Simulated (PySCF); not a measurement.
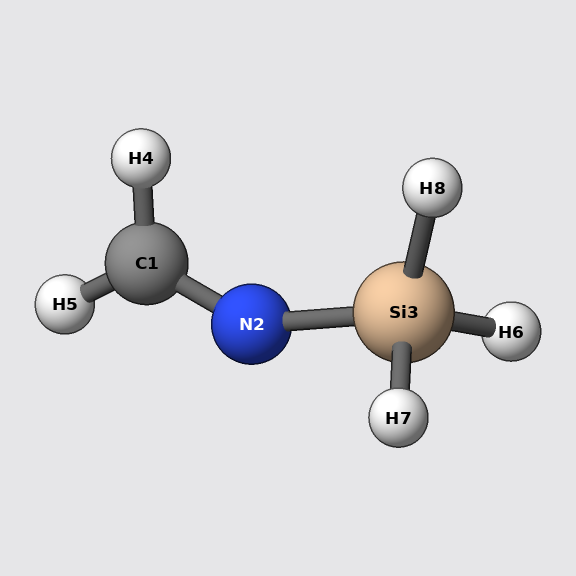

Geometry: a frame of a GFN2-xTB molecular-dynamics simulation, not a minimum. Method: GIAO PBE0/pcSseg-1 NMR shielding, non-relativistic, gas phase (PySCF 2.14.0). Principal shieldings σ11 ≤ σ22 ≤ σ33, span Ω = σ33 − σ11, skew κ = 3(σiso − σ22)/Ω.

Give the shielding tensors of the C atoms.

```csv
atom,σ11,σ22,σ33,σiso,Ω,κ
C1,−90.9,−19.1,133.9,7.9,224.8,0.36
```

Shieldings and span in ppm.

Timing: the PBE0/pcSseg-1 NMR shielding run behind this (8 atoms in its input) took 2.4 s on one thread of Arm Neoverse V1, with a peak memory of 0.38 GiB. The host was shared with other jobs.
